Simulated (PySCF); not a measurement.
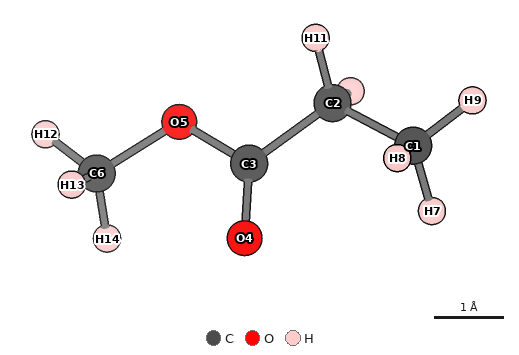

Starting structure of C$_{4}$H$_{8}$O$_{2}$. The picture is a ball-and-stick view, seen at a tilt.

The start comes from MMFF94s.

Theory: PBE0-D3(BJ)/def2-SVP geometry optimisation, gas phase in PySCF 2.14.0, density-fitted response routines.

```xyz
14

C    -2.2319    0.2077   -0.5915
C    -1.0692   -0.5298    0.0489
C     0.2501    0.1577   -0.2100
O     0.4020    1.1860   -0.8535
O     1.2524   -0.5484    0.3876
C     2.5502    0.0185    0.2036
H    -2.1057    0.2736   -1.6773
H    -2.3133    1.2278   -0.2016
H    -3.1726   -0.3128   -0.3873
H    -1.0163   -1.5456   -0.3569
H    -1.2257   -0.5833    1.1314
H     3.2744   -0.6193    0.7179
H     2.5971    1.0198    0.6432
H     2.8085    0.0482   -0.8596
```

Q: Predict the outcome.

A: The atom that moves furthest after the best rigid fit is H13 (0.15 Å). By element the largest moves are H 0.15 Å, O 0.06 Å, C 0.03 Å. Near-neighbour distances that change, for instance: C3–O5 1.364 → 1.340 Å, C3–O4 1.223 → 1.203 Å, O5–C6 1.428 → 1.416 Å, C1–H9 1.094 → 1.099 Å. Bond angles that change, for instance: H10–C2–H11 109.1° → 104.9°, H13–C6–H14 110.8° → 108.1°, C1–C2–H10 109.3° → 111.7°. After 9 geometry steps the energy has fallen by 7.59 kJ/mol. The largest force component goes from 1.7 to 0.019 eV/Å.

Step by step:

```json
{"step": "0", "E − E(0), kJ/mol": "0.00", "largest force component, eV/Å": "1.6941"}
{"step": "1", "E − E(0), kJ/mol": "-6.04", "largest force component, eV/Å": "0.3426"}
{"step": "2", "E − E(0), kJ/mol": "-7.06", "largest force component, eV/Å": "0.2006"}
{"step": "3", "E − E(0), kJ/mol": "-7.07", "largest force component, eV/Å": "0.1974"}
{"step": "4", "E − E(0), kJ/mol": "-7.35", "largest force component, eV/Å": "0.0296"}
{"step": "5", "E − E(0), kJ/mol": "-7.38", "largest force component, eV/Å": "0.0232"}
{"step": "6", "E − E(0), kJ/mol": "-7.42", "largest force component, eV/Å": "0.0348"}
{"step": "7", "E − E(0), kJ/mol": "-7.55", "largest force component, eV/Å": "0.0641"}
{"step": "8", "E − E(0), kJ/mol": "-7.57", "largest force component, eV/Å": "0.0532"}
{"step": "9", "E − E(0), kJ/mol": "-7.59", "largest force component, eV/Å": "0.0186"}
```

Final geometry:

```xyz
14

C    -2.2419    0.2271   -0.5706
C    -1.0733   -0.5321    0.0230
C     0.2515    0.1410   -0.2205
O     0.4221    1.1379   -0.8722
O     1.2489   -0.5194    0.3833
C     2.5448    0.0231    0.2088
H    -2.1116    0.3633   -1.6537
H    -2.3293    1.2297   -0.1277
H    -3.1857   -0.3101   -0.3992
H    -0.9971   -1.5522   -0.3911
H    -1.1781   -0.6754    1.1111
H     3.2169   -0.5691    0.8410
H     2.5725    1.0815    0.5066
H     2.8605   -0.0452   -0.8435
```

The end point in the same view:

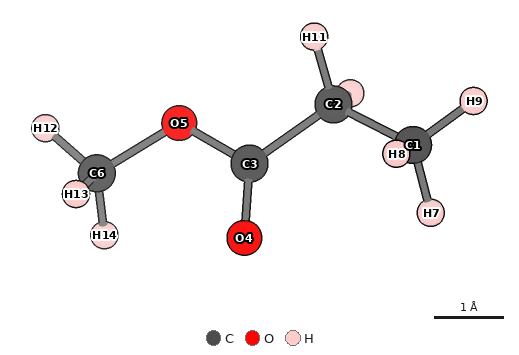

Timing: the PBE0-D3(BJ)/def2-SVP geometry optimisation behind this (14 atoms in its input) took 51 s on one thread (processor not recorded).
